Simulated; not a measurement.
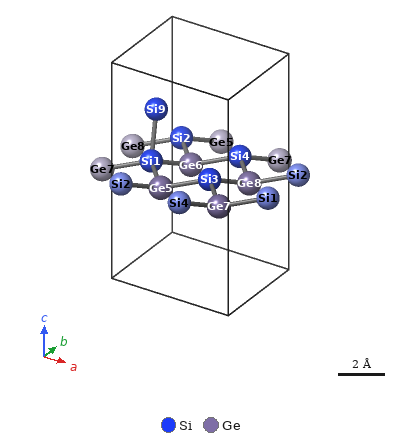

*The input geometry (ball-and-stick view of the cell of the calculation, with the vacuum cut short, seen slightly off an axis; neighbours outside the cell are drawn fainter; atoms are numbered from 1 in the order of the input). An atom can appear more than once, as a periodic image.*

**Run report: Ge₄Si₅, geometry relaxation (part 1 of 3)**

Ge₄Si₅ (slab, 9 atoms in the cell), computed with DFT PBE+D3(BJ), scalar-relativistic, plane waves, PAW, PAW set soft_1, spin-polarised.

The input holds or restrains some coordinates. Forces given for the steps count only the free coordinates. Figures and captions count atoms from 1; the log counts them from 0 in places.

Input
```yaml
crystal:
  lattice:
    - [7.8413026059, -1.0e-10, 0.0]
    - [-3.9206513029, 6.7907672555, 0.0]
    - [0.0, 0.0, 16.0880087841]
  atoms:
    - { symbol: Si, position: [0.1666666667, 0.3333333333, 0.285181892] }
    - { symbol: Si, position: [0.1666666667, 0.8333333333, 0.285181892] }
    - { symbol: Si, position: [0.6666666667, 0.3333333333, 0.285181892] }
    - { symbol: Si, position: [0.6666666667, 0.8333333333, 0.285181892] }
    - { symbol: Ge, position: [0.3333333333, 0.1666666667, 0.2486323854] }
    - { symbol: Ge, position: [0.3333333333, 0.6666666667, 0.2486323854] }
    - { symbol: Ge, position: [0.8333333333, 0.1666666667, 0.2486323854] }
    - { symbol: Ge, position: [0.8333333333, 0.6666666667, 0.2486323854] }
    - { symbol: Si, position: [0.1666666667, 0.4166666667, 0.4195461492], spin: 2.0 }
basis:
  ecutwfc: 420
kpoints:
  mp_grid: { grid: [6, 6, 1] }
hamiltonian:
  xc: pbe
  pseudopotentials: { kind: paw, paw: { folder: soft_1 } }
  dispersion: d3bj
scf:
  occupations: { method: gaussian, width: 0.1 }
output:
  forces: true
  eigenvalues: true
  populations: true
  write_density: true
  write_potential: true
  elf: true
  volumetric_format: npy
magnetization:
  spin_polarized: true
relax:
  adjacent_minimum: "off"
  f_tol: 0.025
  max_steps: 16
  constraints: [{ sites: [0, 1, 2, 3, 4, 5, 6, 7] }, { sites: [8], fix: xy }]
efield:
  axis: 3
  dipole_correction: true
  ramp_width: 0.04
```

Run as:
```bash
dft run input.yaml --threads 2 --pin off --max-ram 6144MiB --backend cpu --events-out ev --progress --plain --runs-dir out
```

Log
```
Engine: dft, x86_64-unknown-linux-gnu
Pseudopotentials: kind: paw
Pseudopotential: Si, paw, valence charge 4, recommended cutoff 420 eV (normal), [file]
Pseudopotential: Ge, paw, valence charge 14, recommended cutoff 420 eV (normal), [file]
Functional definition: PBE
  parameter kappa = 0.804
  parameter beta = 0.06672455060314922
  exchange = pbe_x(kappa = kappa, mu = beta*pi^2/3)
  correlation = pbe_c(beta = beta)
Crystal: 9 atoms, lattice volume = 856.662 Å³
Basis set: ecut = 420 eV, 16715 PW (Γ), exchange–correlation on 108×108×216 points (8 copies of the dense FFT grid, shifted against one another)
Bands: 48, of which v1, the nominal top of the filled ones, is band 38 counted from 1 (37 counted from 0)
Symmetry: 1 space group operations
k-points: 20 of 36 (time reversal used)
Non-local potential: Si, projectors of the file, l = 0: 2, l = 1: 2, l = 2: 1
Non-local potential: Ge, projectors of the file, l = 0: 2, l = 1: 2, l = 2: 3, l = 3: 1
PAW form: soft (Blöchl's): semilocal exchange-correlation on the pseudo side does not see the compensation charge
PAW one-centre angular grid: Si, 110 points (default); XC on 64 Gauss nodes
PAW one-centre angular grid: Ge, 590 points (default); XC on 64 Gauss nodes
Initial density: superposition of atomic densities (neutral atoms: chi_scale 0, normalization atom)
Starting moments: Σ|m| = 2 μB on 1 of 9 sites
Initial wavefunctions: pseudopotential atomic-orbital guess
Functional: x = pbe(κ = 0.804, μ = 0.2195149727645171), c = pbe(β = 0.06672455060314922)
SCF iter   1: F=—  HF=-20354.308677 eV  |F-HF|=—  |Δ(HF+E_count)|=         —  Δρ=1.07e-2 (↑1.07e-2 ↓1.02e-2)  dr2=4.06e0  dr2_m=1.90e-1  M=0.631 μB ∫|m|=0.842 μB  β_m=0.30  ethr=3.10e-3  p=-0.000 e·Å  D=-5.47e-7 V/Å  ΔV_dip=0.00 eV  dr2_dipole=5.21e-2  V_vac-E_F(+/−)=5.59/5.59 eV  ⟨swp⟩=13.4  Hψ=10499  notcnv=0
efield: sawtooth ramp at fractional position 0.8141 (placed from the atoms, in the widest stretch of the axis that holds none; the zero of the levels goes with the place), width 0.0400; the density the first Hamiltonian is built on has a dipole p = -0.000 e·Å; the dipole correction subtracts the counter field D = -5.47e-7 V/Å, which shifts the + side's vacuum level by +0.00 eV against the − side's; the planar-averaged density in the ramp window peaks in size at 1.4e-6 e/Å³
preconditioner: auto → LDOS  [metal: Δε(μ)=0.006 eV  Ē_g=7.283 eV  σ=0.100 eV  W_gap=0.03  n_scr=92 (ndim 8)  ℏωp=7.6 eV  f_vac=0.636  D(μ)=5.69/eV (n_scr^D=22)]
spin=Collinear: LDOS preconditioning applied to the charge; magnetization (m = ρ↑ − ρ↓) channel mixes plain (no charge-response kernel on spin).
SCF iter   2: F=—  HF=-20353.928503 eV  |F-HF|=—  |Δ(HF+E_count)|=   3.80e-1  Δρ=7.79e-3 (↑7.79e-3 ↓7.34e-3)  dr2=2.22e0  dr2_m=1.16e-1  M=0.469 μB ∫|m|=0.717 μB  β_m=0.30  ethr=3.10e-3  p=-0.017 e·Å  D=-3.63e-3 V/Å  ΔV_dip=0.06 eV  dr2_dipole=4.85e-2  V_vac-E_F(+/−)=5.34/5.28 eV  ⟨swp⟩=1.8  Hψ=2401  notcnv=0  defer=39  κ⁻¹=1.0e0(r=1)
SCF iter   3: F=—  HF=-20353.453610 eV  |F-HF|=—  |Δ(HF+E_count)|=   4.75e-1  Δρ=3.41e-3 (↑3.41e-3 ↓3.04e-3)  dr2=1.61e-1  dr2_m=5.37e-2  M=0.490 μB ∫|m|=0.748 μB  β_m=0.30  ethr=2.91e-3  p=-0.042 e·Å  D=-8.85e-3 V/Å  ΔV_dip=0.14 eV  dr2_dipole=6.34e-3  V_vac-E_F(+/−)=4.72/4.58 eV  ⟨swp⟩=3.1  Hψ=3075  notcnv=0  defer=51  κ⁻¹=1.1e-2(r=2)
SCF iter   4: F=—  HF=-20353.523302 eV  |F-HF|=—  |Δ(HF+E_count)|=   6.97e-2  Δρ=2.56e-3 (↑2.56e-3 ↓2.21e-3)  dr2=7.33e-2  dr2_m=3.50e-2  M=0.391 μB ∫|m|=0.664 μB  β_m=0.30  ethr=2.11e-4  p=-0.036 e·Å  D=-7.63e-3 V/Å  ΔV_dip=0.12 eV  dr2_dipole=4.49e-3  V_vac-E_F(+/−)=4.68/4.56 eV  ⟨swp⟩=2.4  Hψ=2803  notcnv=0  defer=82  κ⁻¹=4.8e-3(r=3)
SCF iter   5: F=—  HF=-20353.563387 eV  |F-HF|=—  |Δ(HF+E_count)|=   4.01e-2  Δρ=1.86e-3 (↑1.86e-3 ↓1.58e-3)  dr2=1.39e-2  dr2_m=2.11e-2  M=0.340 μB ∫|m|=0.617 μB  β_m=0.30  ethr=9.64e-5  p=-0.033 e·Å  D=-6.92e-3 V/Å  ΔV_dip=0.11 eV  dr2_dipole=9.23e-4  V_vac-E_F(+/−)=4.56/4.45 eV  ⟨swp⟩=2.0  Hψ=2361  notcnv=0  defer=82  κ⁻¹=8.0e-4(r=4)
SCF iter   6: F=—  HF=-20353.587862 eV  |F-HF|=—  |Δ(HF+E_count)|=   2.45e-2  Δρ=1.41e-3 (↑1.41e-3 ↓1.24e-3)  dr2=3.18e-3  dr2_m=1.37e-2  M=0.283 μB ∫|m|=0.565 μB  β_m=0.30  ethr=1.83e-5  p=-0.030 e·Å  D=-6.26e-3 V/Å  ΔV_dip=0.10 eV  dr2_dipole=4.10e-4  V_vac-E_F(+/−)=4.52/4.42 eV  ⟨swp⟩=2.0  Hψ=2432  notcnv=0  defer=83  κ⁻¹=6.5e-5(r=5)
SCF iter   7: F=—  HF=-20353.602429 eV  |F-HF|=—  |Δ(HF+E_count)|=   1.46e-2  Δρ=1.15e-3 (↑1.15e-3 ↓1.02e-3)  dr2=1.67e-3  dr2_m=9.18e-3  M=0.236 μB ∫|m|=0.515 μB  β_m=0.52  ethr=4.18e-6  p=-0.028 e·Å  D=-5.84e-3 V/Å  ΔV_dip=0.09 eV  dr2_dipole=2.29e-4  V_vac-E_F(+/−)=4.51/4.42 eV  ⟨swp⟩=2.0  Hψ=2414  notcnv=0  defer=90
Mixer restart at iter 7: flushing history
spin-set hold released at iteration 7 (site moments contracting): the magnetisation degrees of freedom join the quasi-Newton model from the next iteration; the mixer history was flushed
SCF iter   8: F=—  HF=-20353.619247 eV  |F-HF|=—  |Δ(HF+E_count)|=   1.68e-2  Δρ=8.45e-4 (↑8.45e-4 ↓6.95e-4)  dr2=2.03e-3  dr2_m=4.58e-3  M=0.172 μB ∫|m|=0.436 μB  β_m=0.65  ethr=2.20e-6  p=-0.027 e·Å  D=-5.60e-3 V/Å  ΔV_dip=0.09 eV  dr2_dipole=3.02e-4  V_vac-E_F(+/−)=4.51/4.42 eV  ⟨swp⟩=2.4  Hψ=2598  notcnv=0  defer=90
density mixer auto → msr1: a metal under ldos (density of states about μ 0.62 of a free-electron gas's, 92 screened modes)
SCF iter   9: F=—  HF=-20353.637501 eV  |F-HF|=—  |Δ(HF+E_count)|=   1.83e-2  Δρ=2.08e-4 (↑1.84e-4 ↓2.08e-4)  dr2=1.64e-4  dr2_m=2.84e-4  M=0.050 μB ∫|m|=0.239 μB  β_m=0.77  ethr=2.20e-6  p=-0.019 e·Å  D=-4.07e-3 V/Å  ΔV_dip=0.07 eV  dr2_dipole=8.59e-6  V_vac-E_F(+/−)=4.51/4.44 eV  ⟨swp⟩=3.0  Hψ=3133  notcnv=0  defer=90
SCF iter  10: F=—  HF=-20353.638853 eV  |F-HF|=—  |Δ(HF+E_count)|=   1.35e-3  Δρ=1.50e-4 (↑1.50e-4 ↓1.24e-4)  dr2=8.76e-5  dr2_m=1.43e-4  M=0.043 μB ∫|m|=0.192 μB  β_m=0.89  ethr=2.16e-7  p=-0.022 e·Å  D=-4.66e-3 V/Å  ΔV_dip=0.07 eV  dr2_dipole=1.18e-5  V_vac-E_F(+/−)=4.52/4.44 eV  ⟨swp⟩=3.0  Hψ=4043  notcnv=0  defer=90
SCF iter  11: F=—  HF=-20353.639942 eV  |F-HF|=—  |Δ(HF+E_count)|=   1.09e-3  Δρ=9.51e-5 (↑9.51e-5 ↓8.61e-5)  dr2=7.94e-5  dr2_m=6.03e-5  M=0.031 μB ∫|m|=0.134 μB  β_m=0.94  ethr=1.15e-7  p=-0.021 e·Å  D=-4.41e-3 V/Å  ΔV_dip=0.07 eV  dr2_dipole=8.04e-7  V_vac-E_F(+/−)=4.51/4.44 eV  ⟨swp⟩=3.0  Hψ=3984  notcnv=0  defer=90
SCF iter  12: F=—  HF=-20353.640460 eV  |F-HF|=—  |Δ(HF+E_count)|=   5.19e-4  Δρ=6.15e-5 (↑5.39e-5 ↓6.15e-5)  dr2=3.74e-5  dr2_m=2.43e-5  M=0.019 μB ∫|m|=0.087 μB  β_m=0.97  ethr=1.04e-7  p=-0.021 e·Å  D=-4.44e-3 V/Å  ΔV_dip=0.07 eV  dr2_dipole=9.68e-9  V_vac-E_F(+/−)=4.52/4.44 eV  ⟨swp⟩=3.5  Hψ=4259  notcnv=0  defer=90
SCF iter  13: F=—  HF=-20353.640750 eV  |F-HF|=—  |Δ(HF+E_count)|=   2.90e-4  Δρ=3.27e-5 (↑2.72e-5 ↓3.27e-5)  dr2=1.32e-5  dr2_m=5.89e-6  M=0.006 μB ∫|m|=0.037 μB  β_m=0.98  ethr=2.06e-8  p=-0.021 e·Å  D=-4.48e-3 V/Å  ΔV_dip=0.07 eV  dr2_dipole=1.05e-8  V_vac-E_F(+/−)=4.52/4.44 eV  ⟨swp⟩=24.2  Hψ=21480  notcnv=0
SCF iter  14: F=—  HF=-20353.640804 eV  |F-HF|=—  |Δ(HF+E_count)|=   5.39e-5  Δρ=1.73e-5 (↑1.71e-5 ↓1.73e-5)  dr2=6.89e-6  dr2_m=1.94e-6  M=0.001 μB ∫|m|=0.014 μB  β_m=0.99  ethr=1.74e-8  p=-0.021 e·Å  D=-4.40e-3 V/Å  ΔV_dip=0.07 eV  dr2_dipole=1.07e-6  V_vac-E_F(+/−)=4.52/4.44 eV  ⟨swp⟩=17.2  Hψ=20192  notcnv=0
SCF iter  15: F=—  HF=-20353.640819 eV  |F-HF|=—  |Δ(HF+E_count)|=   1.46e-5  Δρ=7.75e-6 (↑6.58e-6 ↓7.75e-6)  dr2=9.99e-7  dr2_m=3.14e-7  M=0.000 μB ∫|m|=0.004 μB  β_m=0.91  ethr=9.06e-9  p=-0.021 e·Å  D=-4.45e-3 V/Å  ΔV_dip=0.07 eV  dr2_dipole=6.09e-9  V_vac-E_F(+/−)=4.52/4.44 eV  ⟨swp⟩=15.7  Hψ=18343  notcnv=0
SCF iter  16: F=—  HF=-20353.640821 eV  |F-HF|=—  |Δ(HF+E_count)|=   1.78e-6  Δρ=3.33e-6 (↑3.33e-6 ↓3.32e-6)  dr2=9.62e-8  dr2_m=7.90e-8  M=0.000 μB ∫|m|=0.002 μB  β_m=0.96  ethr=1.31e-9  p=-0.021 e·Å  D=-4.45e-3 V/Å  ΔV_dip=0.07 eV  dr2_dipole=5.15e-9  V_vac-E_F(+/−)=4.52/4.44 eV  ⟨swp⟩=14.1  Hψ=16068  notcnv=0
SCF iter  17: F=—  HF=-20353.640821 eV  |F-HF|=—  |Δ(HF+E_count)|=   4.24e-7  Δρ=2.07e-6 (↑2.04e-6 ↓2.07e-6)  dr2=4.74e-8  dr2_m=2.91e-8  M=0.000 μB ∫|m|=0.001 μB  β_m=0.98  ethr=1.27e-10  p=-0.021 e·Å  D=-4.44e-3 V/Å  ΔV_dip=0.07 eV  dr2_dipole=2.24e-11  V_vac-E_F(+/−)=4.52/4.44 eV  ⟨swp⟩=12.4  Hψ=14563  notcnv=0
SCF iter  18: F=-20353.640821 eV  HF=-20353.640821 eV  |F-HF|=2.28e-8  |Δ(HF+E_count)|=   1.80e-7  Δρ=1.13e-6 (↑1.06e-6 ↓1.13e-6)  dr2=1.66e-8  dr2_m=7.78e-9  M=0.000 μB ∫|m|=0.001 μB  ethr=6.23e-11  p=-0.021 e·Å  D=-4.44e-3 V/Å  ΔV_dip=0.07 eV  dr2_dipole=1.12e-11  V_vac-E_F(+/−)=4.52/4.44 eV  ⟨swp⟩=11.0  Hψ=13791  notcnv=0
WARN: the starting moments were not kept: the SCF closed with an absolute magnetisation of 7.2e-4 μB, where they sum to 2 μB in size (1 site). That is at most 0.1 of that sum. Measured as dr2_m measures the in/out step, that magnetisation stands 2.3e-8 eV from none, at or under the dr2_threshold of 1.6e-5 eV: it is no larger than a step whose dr2_m would equal this threshold. The system may hold no moment; this SCF shows only that its start led to no more than that. To try another start: raise the starting moments (crystal.atoms[].spin, magnetization.per_species, magnetization.initial_magnetization, or on a non-collinear deck that types none of these the spinor_matrix: blocks that start its atoms; where the total moment is fixed, keep their sum and leave initial_magnetization as it is; typed ones take the place of any that the run laid by itself, positive ones on a crystal's lanthanoids without a Hubbard term where scf.initial_density.shell_occupations: [] is typed) or, if the notice of its spin-set hold's release reads "site moments contracting" or "site moments show no strong build", lengthen the hold (scf.mixing.spin_hold: { on: { confirm: 4 } }). Each may lead to a state that holds a moment. A second SCF, from the converged charge density, with the starting moments and any scf.initial_density.shell_occupations laid on it anew, would have followed, and was not run: the deck does not ask for one (magnetization.retry_lost_moments is false, the default). To let it run, set magnetization.retry_lost_moments: true and run the deck again, where that key's refused combinations let it; where memory then withholds it, that run's warning says so.
SCF 1 converged in 18 iterations: F = -20353.640821 eV  dr2 = 1.66e-8
  greatest PAW one-centre occupation: 0.998 electrons in one spin orbital (limit 2), on the Ge atom at site 5 (counted from 0), in its partial waves of l = 2
relax step   1: F+E_penalty+E_count = -20353.64082120 eV  Δ(F+E_penalty+E_count) = +0.000e0 eV  max|allowed force component| = 2.398e-1 eV/Å  Δτ_max = 0.0000 Å  (18 SCF iters, dr2 threshold 1.56e-5 eV, accepted)
Initial density: handed on by an earlier stage of this run
Starting moments: Σ|m| = 2 μB on 1 of 9 sites; this step starts from the density that it was given
Initial wavefunctions: those handed on with the density
iter 1 solved again at ethr=2.24e-6 eV; its pass at ethr=3.10e-3 eV (dr2=1.71e-3 eV) is discarded
```

Timing: a run of the PBE+D3(BJ) relaxation behind this (9 atoms in its input) took 8.3 min (wall time) on 2 threads of Intel Xeon Platinum 8259CL (Skylake/Cascade Lake), with a peak memory of 1.8 GiB. The host was shared, so the time is rough. The program was a development build.
